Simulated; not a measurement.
CO2···SiH4

The calculation's input:

```
crystal:
  periodic: [false, false, false]
  atoms:
    - {symbol: O, position_ang: [-0.373305, -1.270539, -2.761516]}
    - {symbol: C, position_ang: [-0.295796, -0.184639, -2.372251]}
    - {symbol: O, position_ang: [-0.218371, 0.903081, -1.984632]}
    - {symbol: Si, position_ang: [0.177685, 0.115262, 1.424452]}
    - {symbol: H, position_ang: [-0.997149, 1.019521, 1.366043]}
    - {symbol: H, position_ang: [1.403058, 0.854216, 1.032039]}
    - {symbol: H, position_ang: [-0.029853, -1.024328, 0.492434]}
    - {symbol: H, position_ang: [0.333730, -0.412674, 2.803332]}
basis:
  gaussian: {orbitals: "def2-TZVPPD.json"}
hamiltonian: {xc: pbe0, dispersion: d4}
output: {orbitals: {seedname: orbitals}}
```

Command:

```sh
dft run in.yaml --threads 4 --pin off --events-out ev --progress --plain --max-ram 9574MiB
```

Geometry: PBE0-D4/def2-TZVP.

Level of theory: RKS PBE0-D4/def2-TZVPPD.

**What will maps of the electron density and electron localisation function show?**

Si4···O3 (3.52 Å): the density falls to about 0.03 e/Å³ on the way; the ELF dips to about 0 between them: a weak contact between the two molecules.
C–O (1.16 Å): ρ at the midpoint is about 3.8 e/Å³; the ELF peaks at about 0.85 between the atoms (a short, multiple covalent bond).
Si–H (1.49 Å): ρ is about 0.8 e/Å³ halfway; the ELF climbs to about 1 towards the hydrogen, as it does in any bond to H.

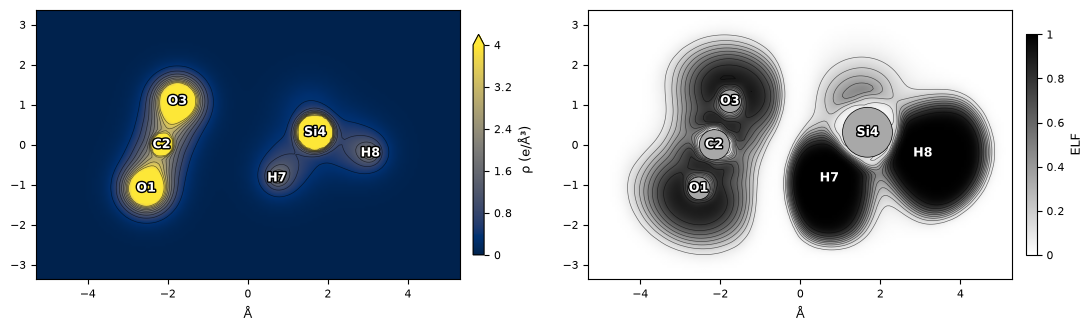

Computed electron density and electron localisation function on the plane of atoms H7, Si4 and H8, in this order. Grey discs cover the atomic cores in the ELF map. 

Cost: the PBE0-D4/def2-TZVPPD run behind this (8 atoms in its input) took 1.8 s of wall time on 4 threads of Arm Neoverse V2. The host was shared with other jobs. The program was a development build.
